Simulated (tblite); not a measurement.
# Geometry relaxation, with input and output: CH5O2SSi (part 2 of 2)

The same run, continued: CH5O2SSi, multiplicity 2; GFN2-xTB geometry optimisation, gas phase (tblite 0.8.0). It belongs to a series of runs on one base structure; here: X = H replaced by SO2CH3.

Geometry of the input (Å):
```
C  -1.1782  0.3446  -0.3960
S  -0.1338  -0.4387  0.7779
O  -0.1904  0.3086  2.0278
O  -0.4213  -1.8570  0.7584
Si 1.8732  -0.2288  0.0689
H  -1.0842  -0.1480  -1.3650
H  -2.2162  0.2527  -0.0484
H  -0.9154  1.4089  -0.4617
H  2.0378  -0.8486  -1.2881
H  2.2374  1.2108  -0.0963
```

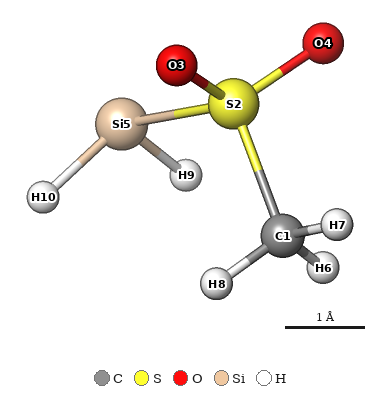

*The geometry at step 27 of the log (ball-and-stick view, seen at a tilt; atoms are numbered from 1 in the order of the input).*

### Trajectory as extended XYZ, continued
```
10
Properties=species:S:1:pos:R:3:forces:R:3 step=17 energy=-482.13758
C    -1.1965    0.3711   -0.4297    0.0260  -0.0150   0.0180
S    -0.0827   -0.4485    0.7857    0.0170  -0.0090   0.0130
O    -0.2095    0.2798    2.0291   -0.0150   0.0140   0.0000
O    -0.4276   -1.8534    0.7908   -0.0160  -0.0050  -0.0110
Si    2.0001   -0.2354    0.0536    0.0030   0.0140  -0.0210
H    -1.0881   -0.1296   -1.3821    0.0080  -0.0140  -0.0060
H    -2.1994    0.2508   -0.0415   -0.0120   0.0050  -0.0050
H    -0.9269    1.4169   -0.4868    0.0100   0.0120   0.0080
H     1.9670   -0.8618   -1.2709   -0.0110   0.0020   0.0030
H     2.1724    1.2148   -0.0707   -0.0090  -0.0040   0.0010
10
Properties=species:S:1:pos:R:3:forces:R:3 step=18 energy=-482.13770
C    -1.1952    0.3706   -0.4291    0.0220  -0.0100   0.0100
S    -0.0823   -0.4484    0.7857    0.0180  -0.0120   0.0150
O    -0.2102    0.2808    2.0284   -0.0110   0.0070   0.0050
O    -0.4281   -1.8530    0.7896   -0.0120  -0.0060  -0.0020
Si    2.0003   -0.2351    0.0530   -0.0040   0.0120  -0.0140
H    -1.0869   -0.1297   -1.3813    0.0090  -0.0210  -0.0190
H    -2.1981    0.2505   -0.0414   -0.0200   0.0030   0.0000
H    -0.9255    1.4160   -0.4864    0.0120   0.0270   0.0080
H     1.9645   -0.8622   -1.2708   -0.0080   0.0020  -0.0010
H     2.1703    1.2153   -0.0701   -0.0060  -0.0010  -0.0020
10
Properties=species:S:1:pos:R:3:forces:R:3 step=19 energy=-482.13779
C    -1.1938    0.3701   -0.4285    0.0130  -0.0010  -0.0020
S    -0.0816   -0.4485    0.7859    0.0100  -0.0120   0.0140
O    -0.2110    0.2818    2.0279   -0.0060  -0.0020   0.0090
O    -0.4289   -1.8529    0.7884   -0.0050  -0.0070   0.0080
Si    2.0006   -0.2346    0.0522   -0.0100   0.0070  -0.0050
H    -1.0855   -0.1302   -1.3808    0.0090  -0.0200  -0.0190
H    -2.1972    0.2503   -0.0414   -0.0120   0.0030   0.0000
H    -0.9240    1.4155   -0.4858    0.0100   0.0260   0.0070
H     1.9621   -0.8625   -1.2708   -0.0060   0.0010  -0.0070
H     2.1682    1.2158   -0.0697   -0.0030   0.0040  -0.0050
10
Properties=species:S:1:pos:R:3:forces:R:3 step=20 energy=-482.13785
C    -1.1928    0.3698   -0.4282    0.0040   0.0060  -0.0110
S    -0.0811   -0.4488    0.7863   -0.0020  -0.0080   0.0100
O    -0.2117    0.2823    2.0278   -0.0010  -0.0090   0.0110
O    -0.4295   -1.8529    0.7878    0.0000  -0.0060   0.0140
Si    2.0006   -0.2342    0.0516   -0.0110   0.0020   0.0010
H    -1.0845   -0.1308   -1.3808    0.0080  -0.0130  -0.0090
H    -2.1968    0.2502   -0.0414    0.0020   0.0040  -0.0050
H    -0.9229    1.4155   -0.4852    0.0070   0.0130   0.0050
H     1.9605   -0.8627   -1.2709   -0.0050   0.0010  -0.0100
H     2.1670    1.2162   -0.0695   -0.0020   0.0090  -0.0060
10
Properties=species:S:1:pos:R:3:forces:R:3 step=21 energy=-482.13789
C    -1.1921    0.3697   -0.4283   -0.0010   0.0080  -0.0130
S    -0.0808   -0.4491    0.7868   -0.0110  -0.0030   0.0060
O    -0.2121    0.2825    2.0279    0.0010  -0.0130   0.0110
O    -0.4299   -1.8530    0.7878    0.0030  -0.0060   0.0170
Si    2.0004   -0.2338    0.0512   -0.0100   0.0000   0.0010
H    -1.0837   -0.1315   -1.3809    0.0070  -0.0030   0.0010
H    -2.1966    0.2503   -0.0416    0.0140   0.0060  -0.0090
H    -0.9221    1.4158   -0.4848    0.0030   0.0000   0.0020
H     1.9595   -0.8628   -1.2712   -0.0050   0.0020  -0.0100
H     2.1663    1.2166   -0.0695   -0.0020   0.0090  -0.0070
10
Properties=species:S:1:pos:R:3:forces:R:3 step=22 energy=-482.13794
C    -1.1912    0.3698   -0.4285   -0.0040   0.0070  -0.0110
S    -0.0808   -0.4495    0.7874   -0.0180   0.0020   0.0010
O    -0.2127    0.2824    2.0283    0.0030  -0.0160   0.0100
O    -0.4303   -1.8534    0.7881    0.0050  -0.0040   0.0190
Si    1.9998   -0.2334    0.0506   -0.0070  -0.0010   0.0000
H    -1.0825   -0.1324   -1.3810    0.0060   0.0080   0.0110
H    -2.1961    0.2505   -0.0419    0.0210   0.0070  -0.0130
H    -0.9210    1.4163   -0.4841    0.0010  -0.0140  -0.0020
H     1.9583   -0.8627   -1.2717   -0.0050   0.0050  -0.0060
H     2.1654    1.2172   -0.0697   -0.0030   0.0060  -0.0070
10
Properties=species:S:1:pos:R:3:forces:R:3 step=23 energy=-482.13802
C    -1.1899    0.3699   -0.4290   -0.0040   0.0030  -0.0030
S    -0.0809   -0.4502    0.7884   -0.0190   0.0070  -0.0050
O    -0.2134    0.2820    2.0292    0.0030  -0.0180   0.0080
O    -0.4308   -1.8539    0.7889    0.0050  -0.0010   0.0190
Si    1.9988   -0.2327    0.0499   -0.0040   0.0000  -0.0040
H    -1.0807   -0.1336   -1.3811    0.0060   0.0200   0.0180
H    -2.1949    0.2509   -0.0427    0.0200   0.0070  -0.0160
H    -0.9193    1.4166   -0.4833    0.0010  -0.0260  -0.0090
H     1.9561   -0.8626   -1.2726   -0.0040   0.0090   0.0000
H     2.1638    1.2183   -0.0702   -0.0040   0.0000  -0.0080
10
Properties=species:S:1:pos:R:3:forces:R:3 step=24 energy=-482.13811
C    -1.1879    0.3700   -0.4296   -0.0020  -0.0050   0.0090
S    -0.0814   -0.4509    0.7897   -0.0120   0.0080  -0.0070
O    -0.2142    0.2813    2.0304    0.0020  -0.0170   0.0050
O    -0.4314   -1.8547    0.7902    0.0040   0.0030   0.0160
Si    1.9974   -0.2319    0.0489   -0.0020   0.0010  -0.0060
H    -1.0783   -0.1348   -1.3809    0.0080   0.0280   0.0170
H    -2.1929    0.2516   -0.0440    0.0080   0.0050  -0.0140
H    -0.9171    1.4168   -0.4825    0.0040  -0.0290  -0.0170
H     1.9531   -0.8624   -1.2737   -0.0040   0.0130   0.0060
H     2.1616    1.2197   -0.0709   -0.0060  -0.0090  -0.0080
10
Properties=species:S:1:pos:R:3:forces:R:3 step=25 energy=-482.13820
C    -1.1857    0.3700   -0.4301    0.0010  -0.0110   0.0190
S    -0.0820   -0.4516    0.7909    0.0010   0.0050  -0.0050
O    -0.2151    0.2802    2.0317    0.0000  -0.0120   0.0030
O    -0.4319   -1.8554    0.7919    0.0020   0.0050   0.0100
Si    1.9959   -0.2310    0.0477   -0.0010   0.0020  -0.0050
H    -1.0754   -0.1356   -1.3806    0.0100   0.0280   0.0080
H    -2.1907    0.2525   -0.0456   -0.0120   0.0030  -0.0090
H    -0.9146    1.4164   -0.4819    0.0090  -0.0210  -0.0210
H     1.9496   -0.8618   -1.2748   -0.0040   0.0160   0.0090
H     2.1589    1.2210   -0.0718   -0.0070  -0.0150  -0.0090
10
Properties=species:S:1:pos:R:3:forces:R:3 step=26 energy=-482.13830
C    -1.1836    0.3699   -0.4302    0.0010  -0.0140   0.0240
S    -0.0825   -0.4523    0.7921    0.0140  -0.0010   0.0030
O    -0.2160    0.2788    2.0332    0.0000  -0.0030   0.0030
O    -0.4324   -1.8560    0.7938    0.0000   0.0030   0.0020
Si    1.9943   -0.2301    0.0465   -0.0010   0.0010   0.0000
H    -1.0723   -0.1358   -1.3801    0.0120   0.0210  -0.0040
H    -2.1887    0.2533   -0.0474   -0.0310   0.0000  -0.0030
H    -0.9118    1.4157   -0.4818    0.0150  -0.0080  -0.0210
H     1.9459   -0.8610   -1.2758   -0.0030   0.0160   0.0070
H     2.1560    1.2221   -0.0728   -0.0070  -0.0160  -0.0100
10
Properties=species:S:1:pos:R:3:forces:R:3 step=27 energy=-482.13841
C    -1.1813    0.3695   -0.4299   -0.0010  -0.0120   0.0210
S    -0.0828   -0.4530    0.7935    0.0210  -0.0080   0.0120
O    -0.2170    0.2772    2.0349    0.0010   0.0070   0.0040
O    -0.4329   -1.8566    0.7960   -0.0010  -0.0010  -0.0070
Si    1.9927   -0.2291    0.0452    0.0000  -0.0030   0.0080
H    -1.0687   -0.1355   -1.3796    0.0130   0.0100  -0.0140
H    -2.1871    0.2543   -0.0495   -0.0420  -0.0010   0.0020
H    -0.9086    1.4147   -0.4822    0.0180   0.0060  -0.0160
H     1.9418   -0.8597   -1.2768   -0.0020   0.0140   0.0010
H     2.1527    1.2230   -0.0742   -0.0060  -0.0110  -0.0100
10
Properties=species:S:1:pos:R:3:forces:R:3 step=28 energy=-482.13853
C    -1.1791    0.3689   -0.4292   -0.0050  -0.0050   0.0100
S    -0.0829   -0.4539    0.7952    0.0170  -0.0120   0.0190
O    -0.2180    0.2755    2.0368    0.0040   0.0160   0.0060
O    -0.4334   -1.8573    0.7982    0.0010  -0.0060  -0.0140
Si    1.9910   -0.2282    0.0440    0.0030  -0.0080   0.0170
H    -1.0646   -0.1349   -1.3792    0.0100  -0.0020  -0.0170
H    -2.1862    0.2553   -0.0517   -0.0380  -0.0020   0.0020
H    -0.9048    1.4135   -0.4829    0.0170   0.0130  -0.0070
H     1.9376   -0.8580   -1.2778   -0.0020   0.0100  -0.0060
H     2.1493    1.2237   -0.0759   -0.0050  -0.0040  -0.0110
10
Properties=species:S:1:pos:R:3:forces:R:3 step=29 energy=-482.13863
C    -1.1775    0.3684   -0.4285   -0.0090   0.0030  -0.0030
S    -0.0827   -0.4548    0.7969    0.0040  -0.0100   0.0190
O    -0.2187    0.2744    2.0385    0.0070   0.0180   0.0060
O    -0.4338   -1.8580    0.7999    0.0030  -0.0100  -0.0150
Si    1.9896   -0.2275    0.0432    0.0080  -0.0120   0.0200
H    -1.0610   -0.1344   -1.3790    0.0040  -0.0090  -0.0090
H    -2.1863    0.2562   -0.0536   -0.0210   0.0000  -0.0020
H    -0.9013    1.4126   -0.4836    0.0100   0.0090   0.0040
H     1.9342   -0.8564   -1.2787   -0.0020   0.0070  -0.0100
H     2.1464    1.2242   -0.0776   -0.0050   0.0020  -0.0100
10
Properties=species:S:1:pos:R:3:forces:R:3 step=30 energy=-482.13869
C    -1.1768    0.3681   -0.4281   -0.0090   0.0070  -0.0100
S    -0.0826   -0.4555    0.7983   -0.0080  -0.0030   0.0110
O    -0.2190    0.2741    2.0397    0.0080   0.0130   0.0050
O    -0.4340   -1.8586    0.8006    0.0050  -0.0080  -0.0110
Si    1.9889   -0.2273    0.0431    0.0110  -0.0120   0.0170
H    -1.0587   -0.1343   -1.3790   -0.0010  -0.0100   0.0020
H    -2.1868    0.2567   -0.0548   -0.0030   0.0030  -0.0080
H    -0.8989    1.4122   -0.4839    0.0030   0.0010   0.0100
H     1.9322   -0.8551   -1.2795   -0.0020   0.0070  -0.0080
H     2.1445    1.2244   -0.0789   -0.0050   0.0030  -0.0080
10
Properties=species:S:1:pos:R:3:forces:R:3 step=31 energy=-482.13873
C    -1.1766    0.3680   -0.4280   -0.0060   0.0060  -0.0090
S    -0.0827   -0.4560    0.7994   -0.0120   0.0030   0.0010
O    -0.2190    0.2742    2.0405    0.0070   0.0050   0.0020
O    -0.4341   -1.8591    0.8008    0.0050  -0.0030  -0.0050
Si    1.9887   -0.2274    0.0433    0.0100  -0.0090   0.0100
H    -1.0573   -0.1344   -1.3790   -0.0030  -0.0080   0.0090
H    -2.1872    0.2571   -0.0556    0.0080   0.0050  -0.0110
H    -0.8974    1.4120   -0.4839   -0.0020  -0.0050   0.0120
H     1.9311   -0.8542   -1.2800   -0.0020   0.0080  -0.0020
H     2.1435    1.2246   -0.0798   -0.0050  -0.0010  -0.0060
10
Properties=species:S:1:pos:R:3:forces:R:3 step=32 energy=-482.13876
C    -1.1765    0.3680   -0.4281   -0.0010   0.0020  -0.0040
S    -0.0829   -0.4563    0.8001   -0.0080   0.0070  -0.0070
O    -0.2189    0.2744    2.0410    0.0040  -0.0020  -0.0020
O    -0.4340   -1.8596    0.8008    0.0030   0.0030   0.0010
Si    1.9887   -0.2277    0.0437    0.0070  -0.0050   0.0040
H    -1.0565   -0.1347   -1.3789   -0.0040  -0.0060   0.0100
H    -2.1874    0.2575   -0.0564    0.0090   0.0060  -0.0110
H    -0.8965    1.4119   -0.4837   -0.0040  -0.0060   0.0110
H     1.9302   -0.8535   -1.2804   -0.0010   0.0080   0.0030
H     2.1426    1.2247   -0.0806   -0.0050  -0.0060  -0.0050
10
Properties=species:S:1:pos:R:3:forces:R:3 step=33 energy=-482.13879
C    -1.1762    0.3680   -0.4283    0.0040  -0.0010   0.0010
S    -0.0832   -0.4564    0.8006    0.0000   0.0070  -0.0110
O    -0.2188    0.2745    2.0415    0.0000  -0.0070  -0.0040
O    -0.4339   -1.8599    0.8008    0.0010   0.0070   0.0040
Si    1.9888   -0.2280    0.0441    0.0020  -0.0010   0.0000
H    -1.0558   -0.1351   -1.3786   -0.0030  -0.0050   0.0070
H    -2.1873    0.2579   -0.0573    0.0040   0.0050  -0.0090
H    -0.8957    1.4117   -0.4832   -0.0040  -0.0030   0.0090
H     1.9294   -0.8527   -1.2808    0.0000   0.0080   0.0060
H     2.1416    1.2247   -0.0813   -0.0050  -0.0100  -0.0030
10
Properties=species:S:1:pos:R:3:forces:R:3 step=34 energy=-482.13881
C    -1.1759    0.3680   -0.4283    0.0060  -0.0040   0.0050
S    -0.0835   -0.4565    0.8009    0.0080   0.0040  -0.0100
O    -0.2187    0.2744    2.0419   -0.0020  -0.0080  -0.0060
O    -0.4338   -1.8600    0.8010   -0.0010   0.0090   0.0050
Si    1.9889   -0.2282    0.0444   -0.0020   0.0010  -0.0010
H    -1.0550   -0.1355   -1.3783   -0.0010  -0.0050   0.0020
H    -2.1871    0.2584   -0.0584   -0.0020   0.0030  -0.0040
H    -0.8949    1.4114   -0.4827   -0.0020   0.0020   0.0050
H     1.9284   -0.8518   -1.2810    0.0000   0.0070   0.0060
H     2.1405    1.2245   -0.0821   -0.0030  -0.0100  -0.0020
10
Properties=species:S:1:pos:R:3:forces:R:3 step=35 energy=-482.13883
C    -1.1754    0.3680   -0.4283    0.0050  -0.0030   0.0050
S    -0.0835   -0.4565    0.8011    0.0110   0.0010  -0.0060
O    -0.2187    0.2741    2.0422   -0.0030  -0.0050  -0.0050
O    -0.4337   -1.8600    0.8014   -0.0020   0.0070   0.0040
Si    1.9889   -0.2284    0.0446   -0.0040   0.0010  -0.0010
H    -1.0543   -0.1360   -1.3779    0.0010  -0.0040  -0.0020
H    -2.1870    0.2589   -0.0594   -0.0060   0.0010   0.0000
H    -0.8942    1.4111   -0.4822    0.0000   0.0050   0.0020
H     1.9274   -0.8508   -1.2811    0.0010   0.0040   0.0040
H     2.1394    1.2242   -0.0829   -0.0020  -0.0070  -0.0010
10
Properties=species:S:1:pos:R:3:forces:R:3 step=36 energy=-482.13884
C    -1.1751    0.3679   -0.4282    0.0030  -0.0010   0.0030
S    -0.0834   -0.4564    0.8010    0.0070  -0.0020  -0.0010
O    -0.2187    0.2738    2.0423   -0.0020  -0.0010  -0.0030
O    -0.4337   -1.8599    0.8016   -0.0020   0.0020   0.0020
Si    1.9889   -0.2285    0.0448   -0.0030   0.0000   0.0010
H    -1.0539   -0.1363   -1.3777    0.0020  -0.0020  -0.0030
H    -2.1870    0.2593   -0.0600   -0.0050   0.0000   0.0020
H    -0.8938    1.4111   -0.4818    0.0000   0.0050   0.0000
H     1.9269   -0.8502   -1.2811    0.0010   0.0010   0.0000
H     2.1388    1.2239   -0.0833   -0.0010  -0.0020   0.0000
```

### Key numbers

- outcome: converged
- total energy: −482.1388 eV
- hardware: 1 CPU thread, shared host
- peak memory: 0.18 GiB

Run time: the GFN2-xTB geometry optimisation behind this (10 atoms in its input) took 0.17 s of wall time on one thread of Arm Neoverse V1. The machine was shared with other jobs.
